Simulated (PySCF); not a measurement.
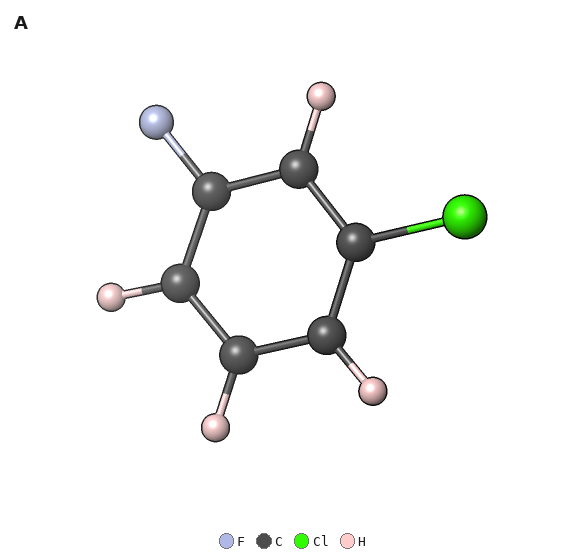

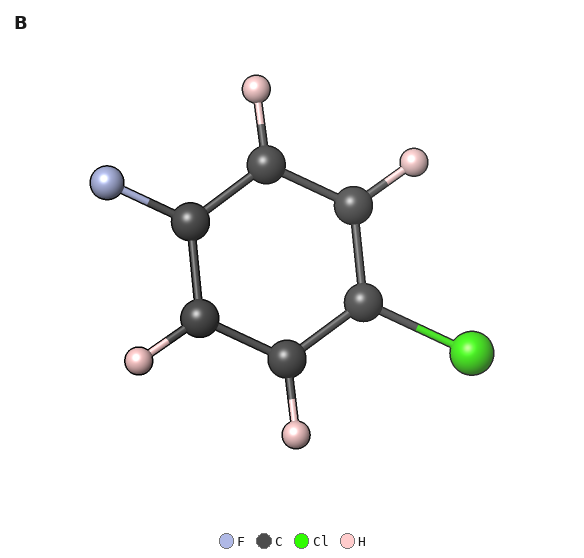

2 stationary structures of one formula. Geometries: PBE0-D3(BJ)/def2-SVP. Electronic energies: PBE0/pcSseg-1 (PySCF 2.14.0), without zero-point energy. No frequency run is at hand to confirm each as a minimum.

How are they related?

Answer. They are constitutional isomers of C6H4ClF: A `Fc1cccc(Cl)c1`, B `Fc1ccc(Cl)cc1`.

Which is lowest in energy, and by how much?

Answer. A is lowest; B lies 0.011 eV above it.

Timing: of two timed runs behind this (PBE0/pcSseg-1 NMR shielding; inputs of 12 atoms), the shorter needed 14 s of wall time and the longer 15 s, on one thread (processor not recorded).
